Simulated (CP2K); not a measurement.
# Near-edge X-ray absorption of imidazole by TDDFT, part 2 of 3

Aim: the absorption lines of gas-phase imidazole (C K edge), atom by atom, and how they depend on functional, basis and the core-level correction.

CP2K 2026.2; core excitations of imidazole by linear-response TDDFT with core-valence separation.

So far. Step 2 (Geometry): The optimisation converged. Bond lengths (Å): C1–C2 1.378, C1–N5 1.382, C2–N3 1.383, N3–C4 1.373, C4–N5 1.324, C–H 1.083 to 1.085, N–H 1.014.

### Step 4. GW2X correction, C K edge

Level of this step: core excitations by linear-response TDDFT with core-valence separation, all-electron GAPW, PBEh(45%), GW2X correction of the core level (CP2K).

Changed: GW2X switched on. The orbitals of the earlier run with this functional and basis are copied in, so most of the SCF is skipped.

File run.inp:

```
&GLOBAL
  PROJECT mol
  RUN_TYPE ENERGY
  PRINT_LEVEL LOW
&END GLOBAL
&FORCE_EVAL
  &DFT
    BASIS_SET_FILE_NAME EMSL_BASIS_SETS
    POTENTIAL_FILE_NAME POTENTIAL
    AUTO_BASIS RI_XAS MEDIUM
    CHARGE 0
    &MGRID
      CUTOFF 300
      REL_CUTOFF 50
      NGRIDS 5
    &END MGRID
    &QS
      METHOD GAPW
    &END QS
    &POISSON
      PERIODIC NONE
      PSOLVER WAVELET
    &END POISSON
    &SCF
      SCF_GUESS RESTART
      EPS_SCF 1.0E-07
      MAX_SCF 60
    &END SCF
    &XC
      &XC_FUNCTIONAL
        &HYB_GGA_XC_PBEH
          _BETA 0.45
        &END HYB_GGA_XC_PBEH
      &END XC_FUNCTIONAL
      &HF
        FRACTION 0.45
        &MEMORY
          MAX_MEMORY 3600
        &END MEMORY
      &END HF
    &END XC
    &XAS_TDP
      &DONOR_STATES
        DEFINE_EXCITED BY_INDEX
        ATOM_LIST 1 2 4
        STATE_TYPES 1s 1s 1s
        N_SEARCH 5
        LOCALIZE
      &END DONOR_STATES
      TAMM_DANCOFF T
      N_EXCITED 30
      GRID C 150 200
      &KERNEL
        RI_REGION 3
        &XC_FUNCTIONAL
          &HYB_GGA_XC_PBEH
            _BETA 0.45
          &END HYB_GGA_XC_PBEH
        &END XC_FUNCTIONAL
        &EXACT_EXCHANGE
          FRACTION 0.45
        &END EXACT_EXCHANGE
      &END KERNEL
      &GW2X
      &END GW2X
    &END XAS_TDP
    &LOCALIZE
    &END LOCALIZE
  &END DFT
  &SUBSYS
    &CELL
      ABC 13 13 13
      PERIODIC NONE
    &END CELL
    &TOPOLOGY
      &CENTER_COORDINATES
      &END CENTER_COORDINATES
    &END TOPOLOGY
    &COORD
      C    -0.813101   -0.936268    0.078256
      C    -0.899683    0.409895   -0.203552
      N     0.398629    0.878971   -0.123239
      C     1.199601   -0.188869    0.197837
      N     0.496066   -1.302797    0.329066
      H    -1.618321   -1.662454    0.118202
      H    -1.733653    1.058655   -0.441641
      H     0.696930    1.836003   -0.276532
      H     2.273532   -0.093137    0.321603
    &END COORD
    &KIND C
      BASIS_SET aug-cc-pVDZ
      POTENTIAL ALL
    &END KIND
    &KIND N
      BASIS_SET aug-cc-pVDZ
      POTENTIAL ALL
    &END KIND
    &KIND H
      BASIS_SET aug-cc-pVDZ
      POTENTIAL ALL
    &END KIND
  &END SUBSYS
&END FORCE_EVAL
```

On the command line:

```sh
> OMP_NUM_THREADS=2 cp2k.psmp -i run.inp -o run.out
```

Numbers of over 12 decimals in the logs are rounded to 6 here.

The program printed:

```text
 [... SCF ...]
 Total energy:                                              -226.003453
 [...]
  # Start of calculations for donor state of type 1s for atom   2 of kind C
    The following localized MO(s) have been associated with the donor state(s)
    based on the overlap with the components of a minimal STO basis:
                                             Spin   MO index     overlap(sum)
                                                1          4          0.99102
    The next best overlap for spin 1 is 0.00000 for MO with index    1
    Mulliken population analysis retricted to the associated MO(s) yields:
                                                  Spin  MO index     charge
                                                     1         4      0.991
    - GW2X correction for donor MO with spin  1 and MO index    4:
                             iteration                convergence (eV)
                                     1                       11.263330
                                     2                        2.079183
                                     3                        0.027678
                                     4                        0.000004
      Final GW2X shift for this donor MO (eV):   5.727899
    Calculations done:
    First singlet XAS excitation energy (eV):                288.441558
    Ionization potentials for XPS (GW2X):                    292.523032
  # Start of calculations for donor state of type 1s for atom   4 of kind C
    The following localized MO(s) have been associated with the donor state(s)
    based on the overlap with the components of a minimal STO basis:
                                             Spin   MO index     overlap(sum)
                                                1          3          0.99949
    The next best overlap for spin 1 is 0.00000 for MO with index    1
    Mulliken population analysis retricted to the associated MO(s) yields:
                                                  Spin  MO index     charge
                                                     1         3      1.000
    - GW2X correction for donor MO with spin  1 and MO index    3:
                             iteration                convergence (eV)
[...]
Final GW2X shift for this donor MO (eV):   5.722391
    Calculations done:
    First singlet XAS excitation energy (eV):                288.579587
    Ionization potentials for XPS (GW2X):                    293.246338
  # Computing the RI 3-center Exchange integrals for batch    2(/   2) of 1 atoms of kind: C
  # Start of calculations for donor state of type 1s for atom   1 of kind C
    The following localized MO(s) have been associated with the donor state(s)
    based on the overlap with the components of a minimal STO basis:
                                             Spin   MO index     overlap(sum)
                                                1          5          0.99017
    The next best overlap for spin 1 is 0.00000 for MO with index    1
    Mulliken population analysis retricted to the associated MO(s) yields:
                                                  Spin  MO index     charge
                                                     1         5      0.990
    - GW2X correction for donor MO with spin  1 and MO index    5:
                             iteration                convergence (eV)
[...]
3                        0.023735
                                     4                        0.000003
      Final GW2X shift for this donor MO (eV):   5.779228
    Calculations done:
    First singlet XAS excitation energy (eV):                288.361904
    Ionization potentials for XPS (GW2X):                    292.080943
  !===========================================================================!
  !     End of TDDFPT driven X-rays absorption spectroscopy calculations      !
  !===========================================================================!
 ENERGY| Total FORCE_EVAL ( QS ) energy [hartree]           -224.834870
```

It took 26 s on 2 threads of Arm Neoverse V1, shared host; peak memory 1.6 GiB; 44 s of CPU time.

The closing ENERGY line (-224.835 Ha) differs from the SCF total energy (-226.003 Ha); it is printed after the GW2X step and isn't used here.

Against PBEh(45%) in aug-cc-pVDZ, the leading lines move by +5.78 eV (C1, to 288.36), +5.73 eV (C2, to 288.44) and +5.72 eV (C4, to 288.58).

```csv
atom,GW2X shift (eV),core ionisation energy (eV),leading line (eV),term value (eV)
C1,5.78,292.08,288.36,3.72
C2,5.73,292.52,288.44,4.08
C4,5.72,293.25,288.58,4.67
```

### Step 5. Another functional, C K edge

Changed: functional from PBEh(45%) to PBEh(60%).

File run.inp:

```
&GLOBAL
  PROJECT mol
  RUN_TYPE ENERGY
  PRINT_LEVEL LOW
&END GLOBAL
&FORCE_EVAL
  &DFT
    BASIS_SET_FILE_NAME EMSL_BASIS_SETS
    POTENTIAL_FILE_NAME POTENTIAL
    AUTO_BASIS RI_XAS MEDIUM
    CHARGE 0
    &MGRID
      CUTOFF 300
      REL_CUTOFF 50
      NGRIDS 5
    &END MGRID
    &QS
      METHOD GAPW
    &END QS
    &POISSON
      PERIODIC NONE
      PSOLVER WAVELET
    &END POISSON
    &SCF
      SCF_GUESS ATOMIC
      EPS_SCF 1.0E-07
      MAX_SCF 60
    &END SCF
    &XC
      &XC_FUNCTIONAL
        &HYB_GGA_XC_PBEH
          _BETA 0.60
        &END HYB_GGA_XC_PBEH
      &END XC_FUNCTIONAL
      &HF
        FRACTION 0.6
        &MEMORY
          MAX_MEMORY 3600
        &END MEMORY
      &END HF
    &END XC
    &XAS_TDP
      &DONOR_STATES
        DEFINE_EXCITED BY_INDEX
        ATOM_LIST 1 2 4
        STATE_TYPES 1s 1s 1s
        N_SEARCH 5
        LOCALIZE
      &END DONOR_STATES
      TAMM_DANCOFF T
      N_EXCITED 30
      GRID C 150 200
      &KERNEL
        RI_REGION 3
        &XC_FUNCTIONAL
          &HYB_GGA_XC_PBEH
            _BETA 0.60
          &END HYB_GGA_XC_PBEH
        &END XC_FUNCTIONAL
        &EXACT_EXCHANGE
          FRACTION 0.6
        &END EXACT_EXCHANGE
      &END KERNEL
    &END XAS_TDP
    &LOCALIZE
    &END LOCALIZE
  &END DFT
  &SUBSYS
    &CELL
      ABC 13 13 13
      PERIODIC NONE
    &END CELL
    &TOPOLOGY
      &CENTER_COORDINATES
      &END CENTER_COORDINATES
    &END TOPOLOGY
    &COORD
      C    -0.813101   -0.936268    0.078256
      C    -0.899683    0.409895   -0.203552
      N     0.398629    0.878971   -0.123239
      C     1.199601   -0.188869    0.197837
      N     0.496066   -1.302797    0.329066
      H    -1.618321   -1.662454    0.118202
      H    -1.733653    1.058655   -0.441641
      H     0.696930    1.836003   -0.276532
      H     2.273532   -0.093137    0.321603
    &END COORD
    &KIND C
      BASIS_SET aug-cc-pVDZ
      POTENTIAL ALL
    &END KIND
    &KIND N
      BASIS_SET aug-cc-pVDZ
      POTENTIAL ALL
    &END KIND
    &KIND H
      BASIS_SET aug-cc-pVDZ
      POTENTIAL ALL
    &END KIND
  &END SUBSYS
&END FORCE_EVAL
```

The program printed:

```text
 [... SCF ...]
 Total energy:                                              -226.014959
 [...]
  # Start of calculations for donor state of type 1s for atom   2 of kind C
    The following localized MO(s) have been associated with the donor state(s)
    based on the overlap with the components of a minimal STO basis:
                                             Spin   MO index     overlap(sum)
                                                1          4          0.99234
[...]
Mulliken population analysis retricted to the associated MO(s) yields:
                                                  Spin  MO index     charge
                                                     1         5      0.991
    Calculations done:
    First singlet XAS excitation energy (eV):                286.527619
  !===========================================================================!
  !     End of TDDFPT driven X-rays absorption spectroscopy calculations      !
  !===========================================================================!
 ENERGY| Total FORCE_EVAL ( QS ) energy [hartree]           -226.014959
```

Run time: 71 s. Hardware: 2 threads; peak memory 1.6 GiB; 2 min of CPU time.

Against PBEh(45%) in aug-cc-pVDZ, the leading lines move by +3.95 eV (C1, to 286.53), +3.99 eV (C2, to 286.70) and +3.84 eV (C4, to 286.70); the strength of C1's goes from 0.0537 to 0.0627. The next line of C1 over the strength cut lies 2.96 eV higher, against 1.98.

### Step 6. Another basis, C K edge

Changed: basis from aug-cc-pVDZ to pc-2.

File run.inp:

```
&GLOBAL
  PROJECT mol
  RUN_TYPE ENERGY
  PRINT_LEVEL LOW
&END GLOBAL
&FORCE_EVAL
  &DFT
    BASIS_SET_FILE_NAME EMSL_BASIS_SETS
    POTENTIAL_FILE_NAME POTENTIAL
    AUTO_BASIS RI_XAS MEDIUM
    CHARGE 0
    &MGRID
      CUTOFF 300
      REL_CUTOFF 50
      NGRIDS 5
    &END MGRID
    &QS
      METHOD GAPW
    &END QS
    &POISSON
      PERIODIC NONE
      PSOLVER WAVELET
    &END POISSON
    &SCF
      SCF_GUESS ATOMIC
      EPS_SCF 1.0E-07
      MAX_SCF 60
    &END SCF
    &XC
      &XC_FUNCTIONAL
        &HYB_GGA_XC_PBEH
          _BETA 0.45
        &END HYB_GGA_XC_PBEH
      &END XC_FUNCTIONAL
      &HF
        FRACTION 0.45
        &MEMORY
          MAX_MEMORY 3600
        &END MEMORY
      &END HF
    &END XC
    &XAS_TDP
      &DONOR_STATES
        DEFINE_EXCITED BY_INDEX
        ATOM_LIST 1 2 4
        STATE_TYPES 1s 1s 1s
        N_SEARCH 5
        LOCALIZE
      &END DONOR_STATES
      TAMM_DANCOFF T
      N_EXCITED 30
      GRID C 150 200
      &KERNEL
        RI_REGION 3
        &XC_FUNCTIONAL
          &HYB_GGA_XC_PBEH
            _BETA 0.45
          &END HYB_GGA_XC_PBEH
        &END XC_FUNCTIONAL
        &EXACT_EXCHANGE
          FRACTION 0.45
        &END EXACT_EXCHANGE
      &END KERNEL
    &END XAS_TDP
    &LOCALIZE
    &END LOCALIZE
  &END DFT
  &SUBSYS
    &CELL
      ABC 13 13 13
      PERIODIC NONE
    &END CELL
    &TOPOLOGY
      &CENTER_COORDINATES
      &END CENTER_COORDINATES
    &END TOPOLOGY
    &COORD
      C    -0.813101   -0.936268    0.078256
      C    -0.899683    0.409895   -0.203552
      N     0.398629    0.878971   -0.123239
      C     1.199601   -0.188869    0.197837
      N     0.496066   -1.302797    0.329066
      H    -1.618321   -1.662454    0.118202
      H    -1.733653    1.058655   -0.441641
      H     0.696930    1.836003   -0.276532
      H     2.273532   -0.093137    0.321603
    &END COORD
    &KIND C
      BASIS_SET pc-2
      POTENTIAL ALL
    &END KIND
    &KIND N
      BASIS_SET pc-2
      POTENTIAL ALL
    &END KIND
    &KIND H
      BASIS_SET pc-2
      POTENTIAL ALL
    &END KIND
  &END SUBSYS
&END FORCE_EVAL
```

The program printed:

```text
 [... SCF ...]
 Total energy:                                              -226.054947
 [...]
  # Start of calculations for donor state of type 1s for atom   2 of kind C
    The following localized MO(s) have been associated with the donor state(s)
    based on the overlap with the components of a minimal STO basis:
                                             Spin   MO index     overlap(sum)
                                                1          4          0.99848
[...]
Mulliken population analysis retricted to the associated MO(s) yields:
                                                  Spin  MO index     charge
                                                     1         5      0.999
    Calculations done:
    First singlet XAS excitation energy (eV):                282.295499
  !===========================================================================!
  !     End of TDDFPT driven X-rays absorption spectroscopy calculations      !
  !===========================================================================!
 ENERGY| Total FORCE_EVAL ( QS ) energy [hartree]           -226.054947
```

The job ended after 84 s (2 threads; peak memory 2.2 GiB; 2.5 min of CPU time).

Against PBEh(45%) in aug-cc-pVDZ, the leading lines move by -0.28 eV (C1, to 282.30), -0.28 eV (C2, to 282.43) and -0.22 eV (C4, to 282.64); the strength of C1's goes from 0.0537 to 0.0564.

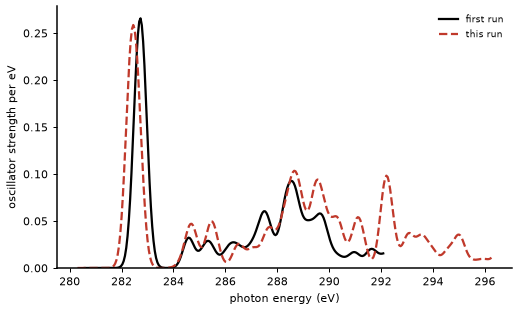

This run beside the first.

[end of part 2 of 3]

[Banner, clock and machine lines of the logs are left out without a mark of their own.]

[Logs are printed without paths, hosts, clocks, repeated set-up lines and the standing remarks that a program may print on its own settings, such as how far it seeks lower states.]

[Hosts, paths, dates, database ids (printed as entryN), source tags and the programs' standing remarks are cut or masked in the printed files.]
